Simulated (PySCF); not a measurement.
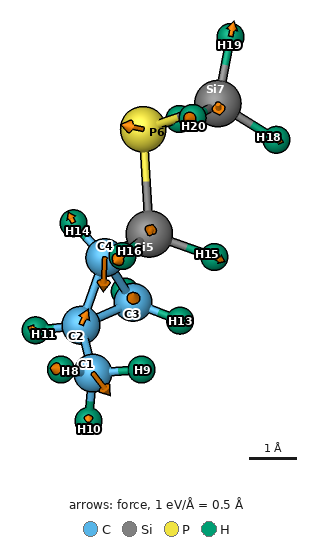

Starting geometry of C₄H₁₃PSi₂ with the computed forces as orange arrows. A ball-and-stick model, seen from a free direction.

The start comes from GFN2-xTB. Its atoms were then displaced at random by about 0.01 Å.

Computed with PBE0-D3(BJ)/def2-SVP geometry optimisation, gas phase in PySCF. 

Question: Is this structure relaxed? If not, where do the atoms go?

Answer: It isn't relaxed: the largest force vector, on a C atom, is 1.77 eV/Å. The final displacements have little in common with the starting forces (cosine between the two patterns 0.01). The largest move after the best rigid fit is that of an H atom, 0.81 Å. By element the largest moves are H 0.81 Å, P 0.40 Å, Si 0.37 Å, C 0.33 Å. Near-neighbour distances that change, for instance: H–P 1.379 → 1.430 Å, H–Si 1.448 → 1.496 Å, P–Si 2.232 → 2.267 Å, C–C 1.546 → 1.514 Å. Bond angles that change, for instance: Si–P–Si 102.5° → 97.2°, Si–C–H 117.3° → 112.4°, H–Si–H 112.7° → 109.0°. Among other motions, torsion angles change about C–Si by about 30°. After 13 geometry steps the energy has fallen by 22.6 kJ/mol. The run took 9.4 min on 1 thread of Intel(R) Xeon(R) Processor @ 2.50GHz (shared host).
